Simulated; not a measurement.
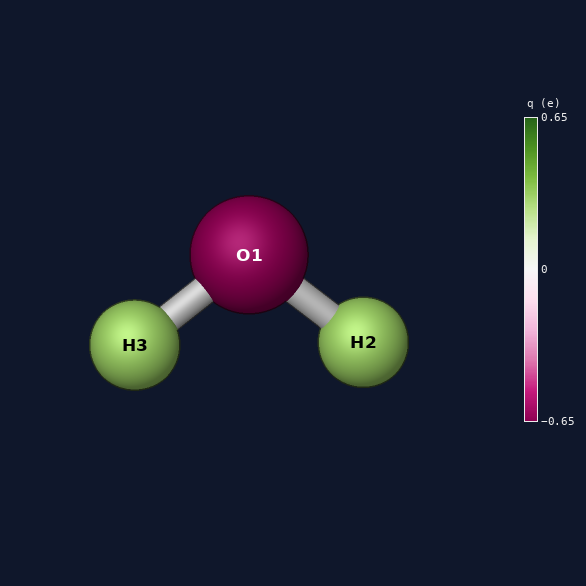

Atoms are coloured by their Mulliken charges. The computed structure is the end point of a PBE0-D4/def2-TZVP optimisation. Level of theory: RKS PBE0-D4/def2-TZVP.

List the Mulliken charges.

| atom | value (e) |
| --- | --- |
| O1 | −0.65 |
| H2 | 0.32 |
| H3 | 0.32 |

Mulliken values depend strongly on the basis set and can even reverse the polarity of a bond.

Time and hardware: a run of the PBE0-D4/def2-TZVP vibrational analysis behind this (3 atoms in its input) needed 0.6 s (wall time) on 4 threads of Arm Neoverse V1. The host was shared, so the time is rough. The program was a development build.
